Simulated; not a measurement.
# Emission and its phonon sideband

A model of a colour centre with displaced harmonic modes; the modes are chosen for illustration and stand for no material. The left panel shows two vibrations and how strongly an electronic transition excites each, the right one the spectrum that follows at 77 K. The transition without any vibration lies at 0.972 eV (dashed).

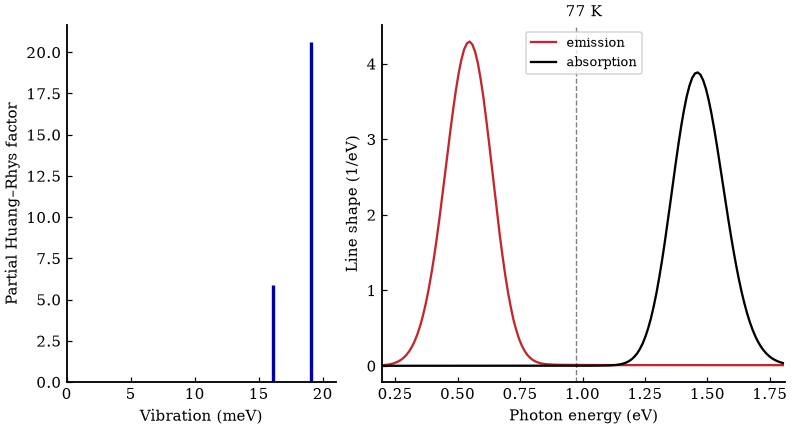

The Huang–Rhys factors add up to 26.49, the mean number of quanta that the transition leaves behind at low temperature. The mode at 19.1 meV carries the largest part of the relaxation energy, which is 0.49 eV in all. At absolute zero the zero-phonon line has a share exp(−26.49) = 3.1 × 10⁻¹² of the line shape, before the factor of the photon energy that emission and absorption add, so the spectrum is all sideband. Emission peaks at 0.548 eV and absorption at 1.461 eV, on either side of the zero-phonon line.

Unless a measurement is named, the values are calculated.

Cost of the run (sum-sidebands (post-processing)): 0.31 s of wall time on 1 thread of Arm Neoverse N1, shared host.
